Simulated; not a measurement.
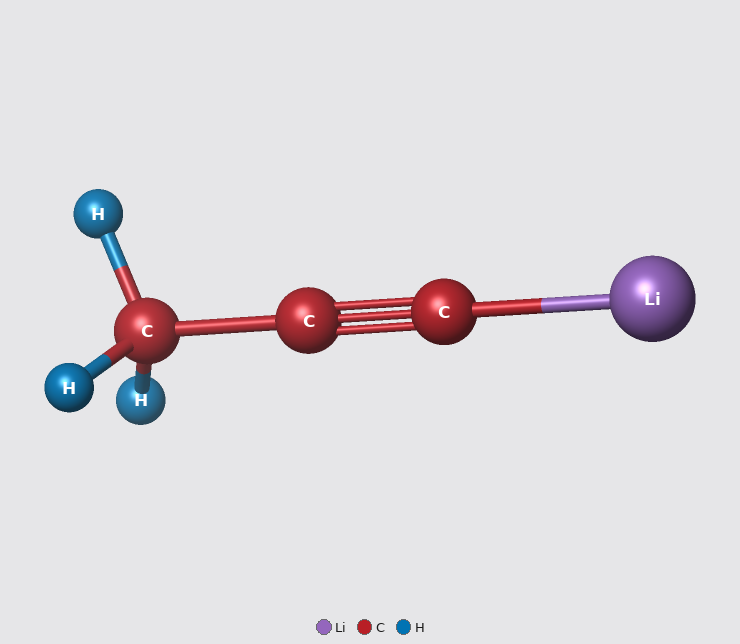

The geometry was computed by an optimisation with PBE0-D4/def2-TZVP. No frequency run is at hand to confirm it as a minimum. Method: RKS PBE0-D4/def2-TZVPP.

Question: Give the HOMO–LUMO gap at this level.

Answer: 4.85 eV.

Question: Give the HOMO energy (Kohn–Sham orbital) at this level.

Answer: −5.79 eV.

Question: Estimate the dispersion correction.

Answer: −8.0 kJ/mol.

The PBE0-D4/def2-TZVPP run behind this (7 atoms in its input) took 1.6 s on 2 threads of Arm Neoverse V2. The host was shared, so the time is rough. The program was a development build.
